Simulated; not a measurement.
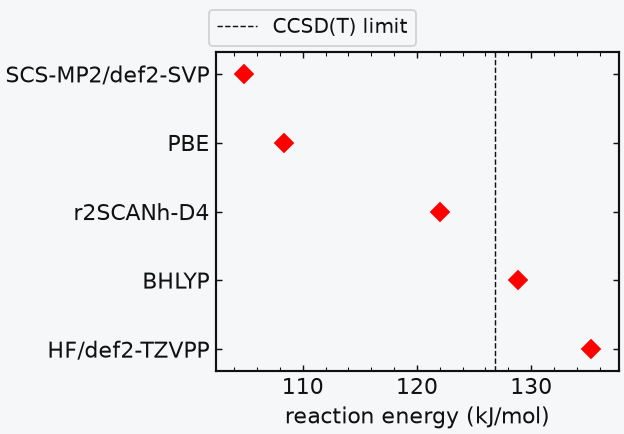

Electronic reaction energy of CH₅NSSi (N[SiH]1CS1) → CH₅NSSi (NC1[SiH2]S1) (SMILES in brackets) at several levels (functionals in def2-TZVPP unless a basis is named), isolated molecules at PBE0-D4 triple-zeta geometries, minima by their frequencies, no zero-point or thermal terms. The line is frozen-core CCSD(T) at the basis limit (MP2 extrapolated from triple and quadruple zeta, plus CCSD(T) less MP2 in a smaller set). No dispersion term is added to PBE and BHLYP. The distance of SCS-MP2/def2-SVP to the limit includes basis error.

**What range do the values span, the line included?**

From 104.8 kJ/mol (SCS-MP2/def2-SVP) to 135.3 kJ/mol (HF/def2-TZVPP).

**Give the values.**

```
           level  kJ/mol  less CCSD(T) limit
SCS-MP2/def2-SVP   104.8               −22.0
             PBE   108.4               −18.5
      r2SCANh-D4   122.0                −4.8
           BHLYP   128.8                 2.0
   HF/def2-TZVPP   135.3                 8.4
   CCSD(T) limit   126.8                 0.0
```
